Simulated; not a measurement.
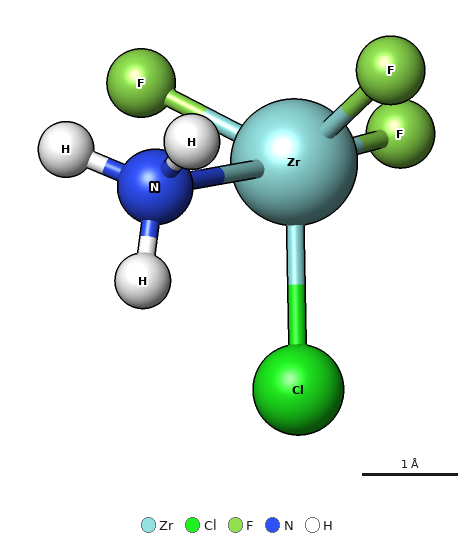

*The starting structure (ball-and-stick view, seen at a tilt). Sticks mark near contacts.*

Bond lengths as drawn: Cl–Zr 2.40 Å, F–Zr 1.92 Å, H–N 1.03 Å and N–Zr 2.48 Å.

# Run report: ZrNH3ClF3, nudged elastic band

ZrNH3ClF3, computed with RKS PBE/def2-SVP.

It belongs to a series of runs on one base structure; here: band between the two ends.

Input:
```yaml
crystal:
  periodic: [false, false, false]
  atoms:
    - { symbol: Zr, position_ang: [-0.054255, 0.019346, 0.168719] }
    - { symbol: Cl, position_ang: [0.542413, -0.223583, 2.476964] }
    - { symbol: F, position_ang: [1.68512, 0.05317, -0.63664] }
    - { symbol: F, position_ang: [-0.688623, 1.739412, -0.410785] }
    - { symbol: F, position_ang: [-0.773097, -1.518983, -0.733556] }
    - { symbol: "N", position_ang: [-2.352181, -0.013499, 1.090096] }
    - { symbol: H, position_ang: [-2.904806, -0.798193, 0.71604] }
    - { symbol: H, position_ang: [-2.869162, 0.848622, 0.865261] }
    - { symbol: H, position_ang: [-2.35731, -0.10629, 2.115801] }
basis:
  gaussian: { orbitals: def2-SVP }
hamiltonian:
  xc: pbe
neb:
  order_check: false
  images: 5
  f_tol: 0.05
  max_iterations: 60
  final_atoms:
    - { symbol: Zr, position_ang: [-0.20248295, 0.45727571, 0.09740407] }
    - { symbol: Cl, position_ang: [-0.09538074, 1.66451359, 2.16243201] }
    - { symbol: F, position_ang: [0.35620954, -1.38214829, 0.1151815] }
    - { symbol: F, position_ang: [1.2874496, 1.22420471, -0.83582558] }
    - { symbol: F, position_ang: [-1.60098711, 0.92204951, -1.13764771] }
    - { symbol: "N", position_ang: [-2.14524447, -0.59491192, 1.18291141] }
    - { symbol: H, position_ang: [-2.54451326, -1.35772984, 0.6156211] }
    - { symbol: H, position_ang: [-2.91232765, 0.07173532, 1.35224911] }
    - { symbol: H, position_ang: [-1.91462396, -1.00498679, 2.09957409] }
  initial_path:
    images:
      - { positions_ang: [[-0.054255, 0.019346, 0.168719], [0.542413, -0.223583, 2.476964], [1.68512, 0.05317, -0.63664], [-0.688623, 1.739412, -0.410785], [-0.773097, -1.518983, -0.733556], [-2.352181, -0.013499, 1.090096], [-2.904806, -0.798193, 0.71604], [-2.869162, 0.848622, 0.865261], [-2.35731, -0.10629, 2.115801]] }
      - { positions_ang: [[-0.03542799, 0.01934141, 0.1138674], [0.35894872, -0.17135331, 2.60892616], [1.74729949, 0.0487598, -0.64048249], [-0.76871134, 1.71084518, -0.47706487], [-0.82445096, -1.53806515, -0.72460504], [-2.36231173, -0.01082171, 0.98899631], [-2.97004212, -0.73145894, 0.57066337], [-2.80331265, 0.75794312, 1.11822051], [-2.11389243, -0.0851884, 2.09337865]] }
      - { positions_ang: [[-0.01660098, 0.01933682, 0.05901581], [0.17548444, -0.11912362, 2.74088832], [1.80947897, 0.04434959, -0.64432499], [-0.84879967, 1.68227835, -0.54334474], [-0.87580491, -1.5571473, -0.71565408], [-2.37244246, -0.00814442, 0.88789662], [-3.03527824, -0.66472487, 0.42528674], [-2.73746329, 0.66726424, 1.37118002], [-1.87047486, -0.06408679, 2.0709563]] }
      - { positions_ang: [[0.00222603, 0.01933223, 0.00416421], [-0.00797983, -0.06689393, 2.87285048], [1.87165846, 0.03993939, -0.64816748], [-0.92888801, 1.65371153, -0.60962461], [-0.92715887, -1.57622945, -0.70670311], [-2.38257318, -0.00546712, 0.78679693], [-3.10051436, -0.59799081, 0.27991011], [-2.67161394, 0.57658536, 1.62413954], [-1.6270573, -0.04298519, 2.04853394]] }
      - { positions_ang: [[-0.0660103, 0.16531339, 0.03524416], [-0.03711347, 0.51024191, 2.63604432], [1.36650882, -0.43408984, -0.39371782], [-0.19010881, 1.51054259, -0.68502493], [-1.15176829, -0.7434698, -0.85035131], [-2.30346361, -0.20194872, 0.91883509], [-2.91518066, -0.85123716, 0.39181377], [-2.75185184, 0.40830202, 1.53350939], [-1.72291285, -0.36365239, 2.06554733]] }
      - { positions_ang: [[-0.13424662, 0.31129455, 0.06632412], [-0.0662471, 1.08737775, 2.39923816], [0.86135918, -0.90811907, -0.13926816], [0.5486704, 1.36737365, -0.76042526], [-1.3763777, 0.08928986, -0.99399951], [-2.22435404, -0.39843032, 1.05087325], [-2.72984696, -1.1044835, 0.50371744], [-2.83208975, 0.24001867, 1.44287925], [-1.81876841, -0.68431959, 2.08256071]] }
      - { positions_ang: [[-0.20248295, 0.45727571, 0.09740407], [-0.09538074, 1.66451359, 2.16243201], [0.35620954, -1.38214829, 0.1151815], [1.2874496, 1.22420471, -0.83582558], [-1.60098711, 0.92204951, -1.13764771], [-2.14524447, -0.59491192, 1.18291141], [-2.54451326, -1.35772984, 0.6156211], [-2.91232765, 0.07173532, 1.35224911], [-1.91462396, -1.00498679, 2.09957409]] }
```

Launch command:
```bash
dft run input.yaml --threads 4 --pin off --max-ram 5120MiB --backend cpu --events-out ev --progress --plain --runs-dir out
```

Output:
```
Engine: dft, x86_64-unknown-linux-gnu
Functional definition: PBE
  parameter kappa = 0.804
  parameter beta = 0.06672455060314922
  exchange = pbe_x(kappa = kappa, mu = beta*pi^2/3)
  correlation = pbe_c(beta = beta)
1263 factors; their error is unknown
mean field evaluation 1: about -23466.5682 eV, gradient 7.9e1 eV
mean field evaluation 2: about -23390.0900 eV, gradient 2.3e2 eV
mean field evaluation 4: about -23476.7704 eV, gradient 1.6e1 eV
mean field evaluation 8: about -23477.2502 eV, gradient 1.3e-1 eV
mean field evaluation 16: about -23477.1895 eV, gradient 4.2e-4 eV
mean field -23477.18952461 eV, -862.7708016190 hartree, gradient 1.5e-5 eV, S^2 0.000000; 0 other end points of the search recorded, 0 dependent functions left out
the calculation of the forces begins
reference -23477.18960630 eV, -862.7708046210 hartree; 33, 33 occupied and 87, 87 virtual orbitals, 1263 factors
1263 factors; their error is unknown
mean field evaluation 32: about -23477.1984 eV, gradient 2.6e-2 eV
mean field -23477.19837034 eV, -862.7711266932 hartree, gradient 1.7e-5 eV, S^2 0.000000; 0 other end points of the search recorded, 0 dependent functions left out
[... from here on the field's lines of each further geometry are left out, up to the last ...]
NEB iter   1: max|band force component| = 2.806e1 eV/Å  barrier→ = 9.9677 eV  barrier← = 9.9765 eV  Δτ_max = 0.2000 Å  (209 SCF iters)
NEB iter   2: max|band force component| = 5.691e0 eV/Å  barrier→ = 2.6691 eV  barrier← = 2.6779 eV  Δτ_max = 0.1996 Å  (174 SCF iters)
NEB iter   3: max|band force component| = 3.603e0 eV/Å  barrier→ = 1.5696 eV  barrier← = 1.5784 eV  Δτ_max = 0.2000 Å  (169 SCF iters)
NEB iter   4: max|band force component| = 1.616e0 eV/Å  barrier→ = 0.9196 eV  barrier← = 0.9284 eV  Δτ_max = 0.1876 Å  (162 SCF iters)
NEB iter   5: max|band force component| = 1.508e0 eV/Å  barrier→ = 0.6777 eV  barrier← = 0.6866 eV  Δτ_max = 0.1802 Å  (164 SCF iters)
NEB iter   6: max|band force component| = 1.517e0 eV/Å  barrier→ = 0.5316 eV  barrier← = 0.5405 eV  Δτ_max = 0.2000 Å  (161 SCF iters)
NEB iter   7: max|band force component| = 1.014e0 eV/Å  barrier→ = 0.3952 eV  barrier← = 0.4041 eV  Δτ_max = 0.1961 Å  (157 SCF iters)
NEB iter   8: max|band force component| = 8.398e-1 eV/Å  barrier→ = 0.3480 eV  barrier← = 0.3569 eV  Δτ_max = 0.1954 Å  (165 SCF iters)
NEB iter   9: max|band force component| = 5.228e-1 eV/Å  barrier→ = 0.2971 eV  barrier← = 0.3060 eV  Δτ_max = 0.1982 Å  (167 SCF iters)
NEB iter  10: max|band force component| = 4.832e-1 eV/Å  barrier→ = 0.2390 eV  barrier← = 0.2478 eV  CI = image 3  Δτ_max = 0.1364 Å  (163 SCF iters)
NEB iter  11: max|band force component| = 2.708e-1 eV/Å  barrier→ = 0.2234 eV  barrier← = 0.2322 eV  CI = image 3  Δτ_max = 0.1996 Å  (152 SCF iters)
NEB iter  12: max|band force component| = 2.362e-1 eV/Å  barrier→ = 0.2206 eV  barrier← = 0.2294 eV  CI = image 3  Δτ_max = 0.0988 Å  (161 SCF iters)
NEB iter  13: max|band force component| = 1.829e-1 eV/Å  barrier→ = 0.2169 eV  barrier← = 0.2258 eV  CI = image 3  Δτ_max = 0.0998 Å  (146 SCF iters)
NEB iter  14: max|band force component| = 1.467e-1 eV/Å  barrier→ = 0.2159 eV  barrier← = 0.2247 eV  CI = image 3  Δτ_max = 0.0477 Å  (143 SCF iters)
NEB iter  15: max|band force component| = 7.769e-2 eV/Å  barrier→ = 0.2157 eV  barrier← = 0.2245 eV  CI = image 3  Δτ_max = 0.0228 Å  (147 SCF iters)
the calculation of the forces begins
reference -23477.11500757 eV, -862.7680631682 hartree; 33, 33 occupied and 87, 87 virtual orbitals, 1263 factors
1263 factors; their error is unknown
mean field evaluation 800: about -23476.9739 eV, gradient 2.4e-3 eV
mean field -23476.97391894 eV, -862.7628782564 hartree, gradient 1.6e-5 eV, S^2 0.000000; 1 other end points of the search recorded, 0 dependent functions left out
the calculation of the forces begins
reference -23476.97400018 eV, -862.7628812421 hartree; 33, 33 occupied and 87, 87 virtual orbitals, 1263 factors
NEB iter  16: max|band force component| = 3.333e-2 eV/Å  barrier→ = 0.2156 eV  barrier← = 0.2245 eV  CI = image 3  Δτ_max = 0.0000 Å  (297 SCF iters)
```

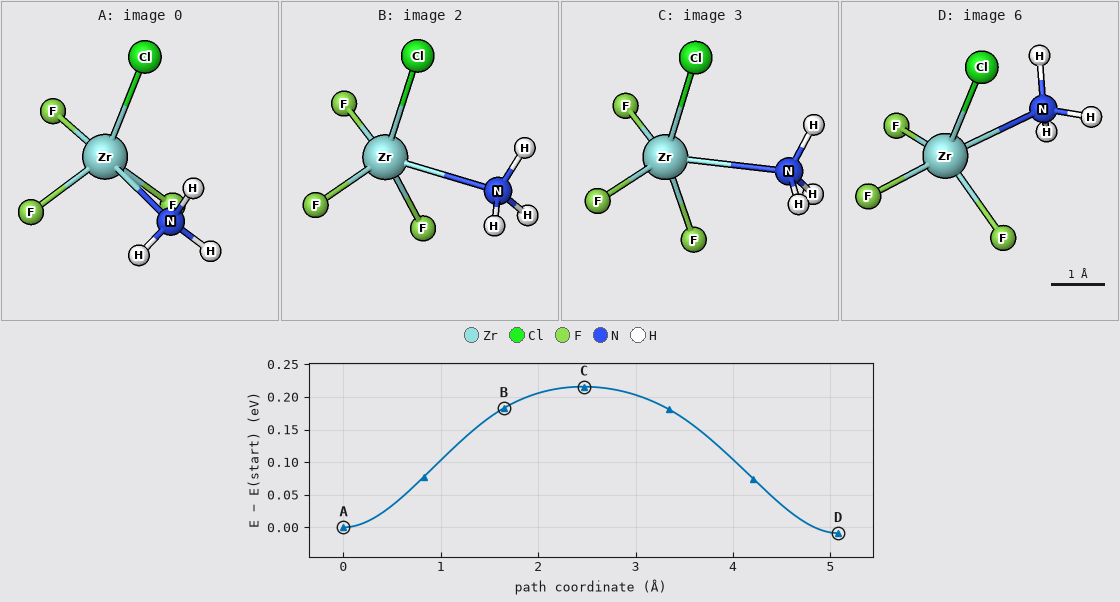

*Images of the last band (counted from 0; ball-and-stick, seen at a tilt) above the energy along the path; the line is a cubic interpolation that uses the forces.*

The highest image is number 3, 0.216 eV above the start and 0.224 eV above the end (the climbing image); the end lies 0.009 eV below the start. The path is 5.08 Å long. The band converged in 16 iterations.

```
Total energy: -23476.97400018 eV, -862.7628812421 hartree
Atom 0 at    -0.208044     0.310872     0.060869 Å, force     0.012473    -0.003398     0.012811 eV/Å
Atom 1 at     0.229964     0.953669     2.377409 Å, force    -0.001802    -0.001825    -0.014203 eV/Å
Atom 2 at     1.341739    -0.769421    -0.219785 Å, force    -0.008602     0.006709     0.000949 eV/Å
Atom 3 at    -0.108696     2.038089    -0.747331 Å, force     0.001121    -0.000503     0.002946 eV/Å
Atom 4 at    -1.353815    -0.541959    -1.260404 Å, force    -0.000158     0.000812     0.000340 eV/Å
Atom 5 at    -2.176862    -0.422077     1.228323 Å, force    -0.002047     0.011879     0.011829 eV/Å
Atom 6 at    -2.576739    -1.266568     0.793094 Å, force    -0.010989    -0.001659    -0.001095 eV/Å
Atom 7 at    -2.916593     0.296299     1.191207 Å, force    -0.000176    -0.009914    -0.011103 eV/Å
Atom 8 at    -2.002857    -0.598901     2.228518 Å, force     0.010179    -0.002102    -0.002474 eV/Å
Dipole moment:    -1.068026    -0.419462     0.415760 e Å
this run last wrote the band of iteration 16 to [file]
```

The last band as extended XYZ (Å, eV, eV/Å):
```
9
Properties=species:S:1:pos:R:3:forces:R:3 image=0 energy=-23477.18953
Zr   -0.0543    0.0193    0.1687    0.0013  -0.0011  -0.0023
Cl    0.5424   -0.2236    2.4770    0.0011  -0.0004   0.0000
F     1.6851    0.0532   -0.6366   -0.0022   0.0004   0.0017
F    -0.6886    1.7394   -0.4108   -0.0006   0.0008   0.0004
F    -0.7731   -1.5190   -0.7336   -0.0002  -0.0001   0.0010
N    -2.3522   -0.0135    1.0901    0.0000   0.0007  -0.0021
H    -2.9048   -0.7982    0.7160    0.0018  -0.0031   0.0025
H    -2.8692    0.8486    0.8653    0.0020   0.0025   0.0024
H    -2.3573   -0.1063    2.1158   -0.0031   0.0003  -0.0036
9
Properties=species:S:1:pos:R:3:forces:R:3 image=1 energy=-23477.11246
Zr   -0.0925    0.1178    0.1212    0.0106  -0.0110   0.0085
Cl    0.4492    0.1538    2.4736    0.0164  -0.0665   0.0000
F     1.6721   -0.3020   -0.4925    0.0264   0.0607  -0.0338
F    -0.4822    1.8700   -0.5421   -0.0434  -0.0142   0.0151
F    -0.9729   -1.2462   -0.9249    0.0303  -0.0649   0.0364
N    -2.3313   -0.1015    1.1329   -0.0111   0.0249  -0.0206
H    -2.8109   -0.9054    0.7020   -0.0086   0.0215   0.0057
H    -2.9644    0.7058    1.0407    0.0015   0.0276  -0.0033
H    -2.2390   -0.2924    2.1411   -0.0222   0.0219  -0.0080
9
Properties=species:S:1:pos:R:3:forces:R:3 image=2 energy=-23477.00688
Zr   -0.1490    0.2125    0.0895    0.0146  -0.0087   0.0043
Cl    0.3597    0.5505    2.4458    0.0166  -0.0390   0.0043
F     1.5353   -0.5888   -0.3317    0.0175   0.0333  -0.0162
F    -0.2917    1.9705   -0.6435   -0.0294  -0.0011   0.0065
F    -1.1542   -0.9118   -1.1330    0.0144  -0.0367   0.0193
N    -2.2696   -0.2501    1.1818   -0.0218   0.0327  -0.0347
H    -2.7093   -1.0753    0.7480   -0.0071   0.0112   0.0190
H    -2.9544    0.5174    1.1064    0.0058   0.0092  -0.0075
H    -2.1388   -0.4249    2.1885   -0.0106  -0.0009   0.0050
9
Properties=species:S:1:pos:R:3:forces:R:3 image=3 energy=-23476.97392
Zr   -0.2080    0.3109    0.0609    0.0125  -0.0034   0.0128
Cl    0.2300    0.9537    2.3774   -0.0018  -0.0018  -0.0142
F     1.3417   -0.7694   -0.2198   -0.0086   0.0067   0.0009
F    -0.1087    2.0381   -0.7473    0.0011  -0.0005   0.0029
F    -1.3538   -0.5420   -1.2604   -0.0002   0.0008   0.0003
N    -2.1769   -0.4221    1.2283   -0.0020   0.0119   0.0118
H    -2.5767   -1.2666    0.7931   -0.0110  -0.0017  -0.0011
H    -2.9166    0.2963    1.1912   -0.0002  -0.0099  -0.0111
H    -2.0029   -0.5989    2.2285    0.0102  -0.0021  -0.0025
9
Properties=species:S:1:pos:R:3:forces:R:3 image=4 energy=-23477.00824
Zr   -0.1982    0.3421    0.0765   -0.0189  -0.0063  -0.0025
Cl    0.0569    1.1914    2.3435   -0.0234   0.0271  -0.0173
F     1.0649   -1.0856   -0.0458   -0.0151  -0.0158   0.0094
F     0.4232    1.9370   -0.7748    0.0433   0.0024  -0.0153
F    -1.5006   -0.0649   -1.3046   -0.0088   0.0450   0.0016
N    -2.1591   -0.5020    1.2096    0.0120   0.0206  -0.0103
H    -2.5772   -1.3200    0.7427    0.0106  -0.0327   0.0048
H    -2.8897    0.2254    1.2038   -0.0052  -0.0022   0.0013
H    -1.9922   -0.7234    2.2010    0.0054  -0.0381   0.0282
9
Properties=species:S:1:pos:R:3:forces:R:3 image=5 energy=-23477.11493
Zr   -0.1919    0.3915    0.0773   -0.0126   0.0240  -0.0022
Cl   -0.0307    1.3758    2.2735   -0.0268   0.0557  -0.0208
F     0.7137   -1.2931    0.0004   -0.0429  -0.0125   0.0160
F     0.9336    1.6647   -0.8071    0.0613  -0.0372  -0.0164
F    -1.6133    0.4794   -1.2266   -0.0140   0.0735   0.0137
N    -2.1483   -0.5671    1.2028   -0.0071  -0.0404  -0.0217
H    -2.5928   -1.3494    0.6992    0.0267  -0.0119   0.0101
H    -2.8673    0.1699    1.2611    0.0173  -0.0349   0.0220
H    -1.9750   -0.8715    2.1713   -0.0018  -0.0163  -0.0007
9
Properties=species:S:1:pos:R:3:forces:R:3 image=6 energy=-23477.19837
Zr   -0.2025    0.4573    0.0974    0.0005   0.0042  -0.0161
Cl   -0.0954    1.6645    2.1624   -0.0053  -0.0058  -0.0044
F     0.3562   -1.3821    0.1152    0.0042   0.0048   0.0025
F     1.2874    1.2242   -0.8358   -0.0018  -0.0061   0.0035
F    -1.6010    0.9221   -1.1376    0.0050   0.0025   0.0049
N    -2.1452   -0.5949    1.1829   -0.0124  -0.0100   0.0109
H    -2.5445   -1.3577    0.6156    0.0087   0.0146   0.0085
H    -2.9123    0.0717    1.3522    0.0047  -0.0054   0.0005
H    -1.9146   -1.0050    2.0996   -0.0034   0.0011  -0.0104
```

Results in brief:

```csv
quantity,value
outcome,converged
"highest image above the start",0.216 eV
"highest image above the end",0.225 eV
hardware,"4 threads of INTEL XEON PLATINUM @ 2.10GHz (Emerald Rapids), 24 GiB of memory available, shared host"
wall time,83 s (CPU time 4.9 min)
peak memory,0.19 GiB
```

Whether the highest image is a saddle point, and of what order, was not checked.
